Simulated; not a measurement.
## Run report: Si3C, single-point calculation

System: Si3C (8 atoms in the cell).
Method: DFT PBE, scalar-relativistic, plane waves, PAW, no spin polarisation.

The structure was made by swapping elements on the sites of another compound; it need not be a known phase. It belongs to a series of runs on one base structure; here: TmCd3 type (Cmcm, No. 63). Figures and captions count atoms from 1; the log counts them from 0 in places.

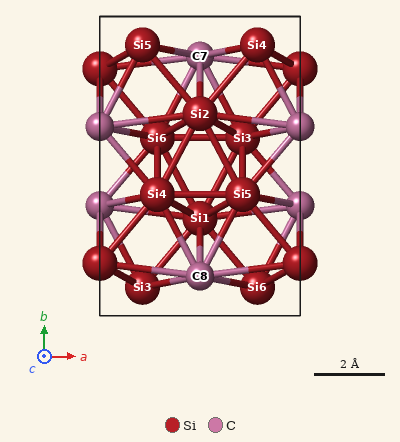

*The structure as given in the input (ball-and-stick view of the cell 2 times as large as that of the calculation, set on its symmetry axes, along the c axis; atoms are numbered from 1 in the order of the input).*

**Input**
```yaml
crystal:
  lattice:
    - [2.8993050384, -4.3336507944, 0.0]
    - [2.8993050384, 4.3336507944, 0.0]
    - [0.0, 0.0, 3.9144495731]
  atoms:
    - { symbol: Si, position: [0.1751, 0.8249, 0.25] }
    - { symbol: Si, position: [0.8249, 0.1751, 0.75] }
    - { symbol: Si, position: [0.1179, 0.3079, 0.25] }
    - { symbol: Si, position: [0.8821, 0.6921, 0.75] }
    - { symbol: Si, position: [0.3079, 0.1179, 0.75] }
    - { symbol: Si, position: [0.6921, 0.8821, 0.25] }
    - { symbol: C, position: [0.6321, 0.3679, 0.25] }
    - { symbol: C, position: [0.3679, 0.6321, 0.75] }
basis:
  ecutwfc: 420
kpoints:
  mp_grid: { grid: [4, 4, 6] }
hamiltonian:
  xc: pbe
scf:
  occupations: { method: gaussian, width: 0.1 }
  lower_state_search: "off"
output:
  forces: true
  stress: true
  eigenvalues: true
```

Launch command:
```bash
dft run input.yaml --threads 1 --pin off --max-ram 2560MiB --backend cpu --events-out ev --progress --plain --runs-dir out
```

**Log**
```
Engine: dft, x86_64-unknown-linux-gnu
Pseudopotentials: kind: paw
Pseudopotential: Si, paw, valence charge 4, recommended cutoff 420 eV (normal), Si.paw
Pseudopotential: C, paw, valence charge 4, recommended cutoff 420 eV (normal), C.paw
Functional definition: PBE
  parameter kappa = 0.804
  parameter beta = 0.06672455060314922
  exchange = pbe_x(kappa = kappa, mu = beta*pi^2/3)
  correlation = pbe_c(beta = beta)
Crystal: 8 atoms, lattice volume = 98.367 Å³
Basis set: ecut = 420 eV, 1927 PW (Γ), exchange–correlation on 72×72×54 points (8 copies of the dense FFT grid, shifted against one another)
Bands: 24, of which v1, the nominal top of the filled ones, is band 16 counted from 1 (15 counted from 0)
Symmetry: 8 space group operations
Space group: Cmcm (ITA 63), of the structure as read, at distance tolerance 4.6e-5 Å
k-points: 28 of 96
Non-local potential: Si, projectors of the file, l = 0: 2, l = 1: 2, l = 2: 2
Non-local potential: C, projectors of the file, l = 0: 2, l = 1: 2, l = 2: 1
PAW form: soft (Blöchl's): semilocal exchange-correlation on the pseudo side does not see the compensation charge
PAW one-centre angular grid: Si, 110 points (default); XC on 64 Gauss nodes
PAW one-centre angular grid: C, 110 points (default); XC on 64 Gauss nodes
Initial density: superposition of atomic densities (neutral atoms: chi_scale 0, normalization atom), corrected by the library's trained network
Initial wavefunctions: pseudopotential atomic-orbital guess
Functional: x = pbe(κ = 0.804, μ = 0.2195149727645171), c = pbe(β = 0.06672455060314922)
SCF iter   1: F=—  HF=-4304.819349 eV  |F-HF|=—  |Δ(HF+E_count)|=         —  Δρ=4.29e-3  dr2=1.27e-2  ethr=1.77e-3  ⟨swp⟩=6.8  Hψ=3726  notcnv=0
preconditioner: auto → Kerker (q_TF=auto, 2.263 Å⁻¹)  [metal: Δε(μ)=0.012 eV  Ē_g=8.232 eV  σ=0.100 eV  W_gap=0.07  n_scr=22 (ndim 8)  ℏωp=21.2 eV  f_vac=0.000  D(μ)=4.67/eV (n_scr^D=44)]
SCF iter   2: F=—  HF=-4304.819424 eV  |F-HF|=—  |Δ(HF+E_count)|=   7.49e-5  Δρ=2.47e-3  dr2=4.40e-3  ethr=3.96e-5  ⟨swp⟩=1.3  Hψ=949  notcnv=0
SCF iter   3: F=—  HF=-4304.819443 eV  |F-HF|=—  |Δ(HF+E_count)|=   1.91e-5  Δρ=2.69e-4  dr2=7.43e-5  ethr=1.37e-5  ⟨swp⟩=2.7  Hψ=1034  notcnv=0
SCF iter   4: F=—  HF=-4304.819432 eV  |F-HF|=—  |Δ(HF+E_count)|=   1.10e-5  Δρ=9.87e-5  dr2=9.17e-6  ethr=2.32e-7  ⟨swp⟩=1.8  Hψ=840  notcnv=0
iter 5 did not close the SCF: its close was put off for the readings that it lacked (scf_convergence_deferred on its scf_iter line)
SCF iter   5: F=-4304.819432 eV  HF=-4304.819432 eV  |F-HF|=2.03e-9  |Δ(HF+E_count)|=   4.35e-9  Δρ=9.52e-6  dr2=6.67e-8  ethr=2.87e-8  ⟨swp⟩=2.3  Hψ=915  notcnv=0
SCF iter   6: F=-4304.819432 eV  HF=-4304.819432 eV  |F-HF|=4.80e-10  |Δ(HF+E_count)|=   1.46e-8  Δρ=1.18e-6  dr2=1.51e-9  ethr=2.08e-10  ⟨swp⟩=6.4  Hψ=2920  notcnv=0
SCF 1 converged in 6 iterations: F = -4304.819432 eV  dr2 = 1.51e-9
  greatest PAW one-centre occupation: 0.733 electrons in one spin orbital (limit 2), on the C atom at site 7 (counted from 0), in its partial waves of l = 0
```

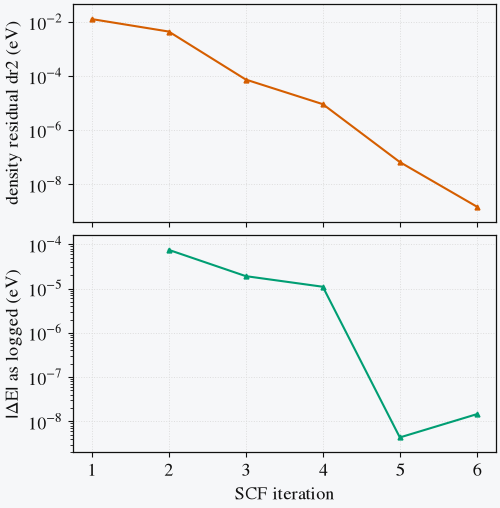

*Convergence of the self-consistent field: density residual dr2 and size of the energy change against the SCF iteration.*

The residual falls at every step.

```
SCF converged after 6 iterations
Free energy (F): -4304.819432 eV
Harris-Foulkes:  -4304.819432 eV  (|F-HF|=4.80e-10)
Internal energy: -4304.796088 eV  (E = F + TS)
E sigma→0 (E₀):  -4304.807760 eV
Entropy (-TS):   -0.023343 eV (-2.918 meV/atom)
Fermi energy:    10.808657 eV
--- Per-component energies (eV) ---
  E_band       = 153.530464
  E_kinetic    = 411.252913
  E_local      = -112.550100  (includes V_loc(G=0)·N_el)
  E_nonlocal   = 209.563506
  E_hartree    = 35.306359
  E_xc         = -430.855032
  E_vxc        = -404.326467  (∫ρ·V_xc dr)
  E_paw        = -3268.724568  (= ΣΔE_a)
  E_vpaw       = -21.022119  (= ΣTr[D̂ρ^β])
  E_aug_tail   = 0.000046  (compensation charges beyond the density's cutoff)
  E_ewald      = -1148.789213
  E_smearing   = -0.023343  (= −TS)
  E_closure    = 0.000000  (closes the sum)
  Σ components = -4304.819432   (vs F -4304.819432, Δ=0.00e0)
--- Forces (eV/Å), atoms counted from 1 ---
  atom   1  Si     0.00000000    -1.72172845    -0.00000000
  atom   2  Si    -0.00000000     1.72172845     0.00000000
  atom   3  Si     2.12041218     0.12885959    -0.00000000
  atom   4  Si    -2.12041218    -0.12885959     0.00000000
  atom   5  Si     2.12041218    -0.12885959    -0.00000000
  atom   6  Si    -2.12041218     0.12885959     0.00000000
  atom   7  C      0.00000000    -0.15228628    -0.00000000
  atom   8  C     -0.00000000     0.15228628     0.00000000
  max |Σ_I F_I| component: 8.33e-17 eV/Å
--- Stress (GPa, compression-positive) ---
        7.260235      -0.000000       0.000000
       -0.000000      -3.342328       0.000000
        0.000000       0.000000       9.457237
  P = ⅓ Tr σ = 4.4584 GPa (44.584 kbar)
--- Band table (eV; the first three rows and the last of 28) ---
  k-point 0: bands = ["-4.5846", "0.4138", "0.8393", "1.5765", "1.9258", "2.5210", "3.5959", "4.2746", "5.0904", "8.4389", "8.8188", "9.2699", "9.6162", "9.8153", "9.8698", "10.2029", "10.7544", "10.8564", "11.1214", "11.6956", "12.3804", "13.4423", "13.5904", "14.3343"]
  k-point 1: bands = ["-4.3304", "0.4405", "1.0408", "1.8320", "1.8565", "2.4958", "2.7720", "3.8297", "6.5649", "7.0505", "7.7822", "7.8691", "8.1524", "8.6821", "9.4146", "10.5509", "10.8055", "11.8674", "12.6206", "13.6935", "13.9130", "14.2443", "14.2537", "14.9080"]
  k-point 2: bands = ["-3.5730", "-0.6945", "1.5919", "1.6472", "2.5941", "2.7871", "3.5184", "4.4905", "4.7015", "5.3989", "5.6203", "6.3801", "6.5190", "7.5165", "11.0659", "11.1013", "12.3618", "12.7380", "13.4939", "13.8899", "14.5747", "15.7953", "16.2409", "16.8990"]
  k-point 27: bands = ["-0.7811", "-0.7811", "-0.4465", "-0.4465", "1.5776", "1.5776", "2.4310", "2.4310", "7.2610", "7.2610", "9.0597", "9.0597", "9.2370", "9.2370", "10.2243", "10.2243", "12.6059", "12.6059", "12.6852", "12.6852", "13.5762", "13.5762", "14.5018", "14.5018"]
```

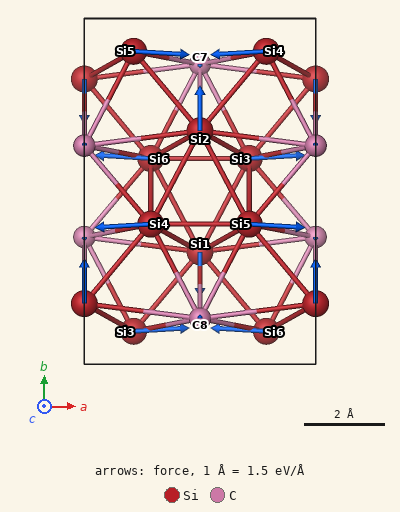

*Forces on the atoms as blue arrows (ball-and-stick view of the cell 2 times as large as that of the calculation, set on its symmetry axes, along the c axis; atoms are numbered from 1 in the order of the input).*

The largest act on Si3, Si4, Si5, Si6 (2.12 eV/Å); Si1, Si2 (1.72 eV/Å). The geometry is not a stationary point of this energy.

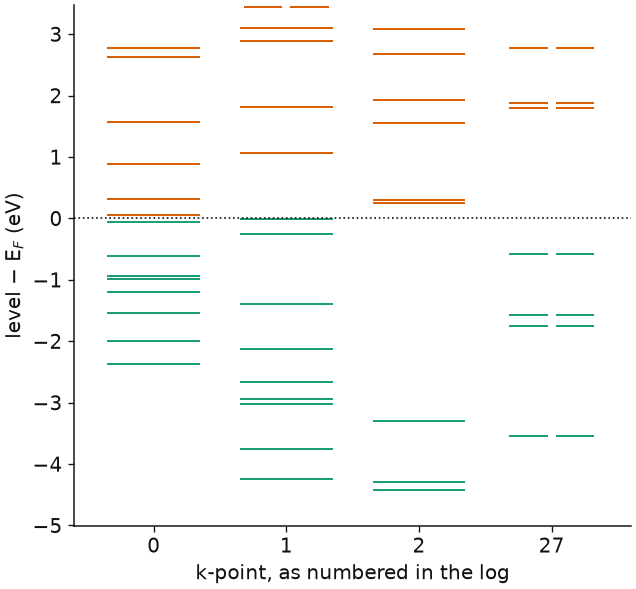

*Kohn–Sham levels near the Fermi level (dotted) at the few k-points that the log prints; levels within 0.02 eV of each other stand side by side.*

The system is metallic on the full mesh.

**Summary**

| quantity | value |
| --- | --- |
| outcome | converged |
| space group (tolerance 0.01 Å) | Cmcm (63) |
| electrons treated | 32 |
| free energy | −4304.8194 eV |
| Fermi energy | 10.809 eV |
| gap on the k-point mesh | none (metallic) |
| pressure | 4.46 GPa |
| largest force (length of the vector) | 2.124 eV/Å |
| hardware | 1 thread of Intel Xeon (Sapphire Rapids), 176 GiB of memory available, shared host |
| wall time | 4.7 s |
| peak memory | 0.39 GiB |
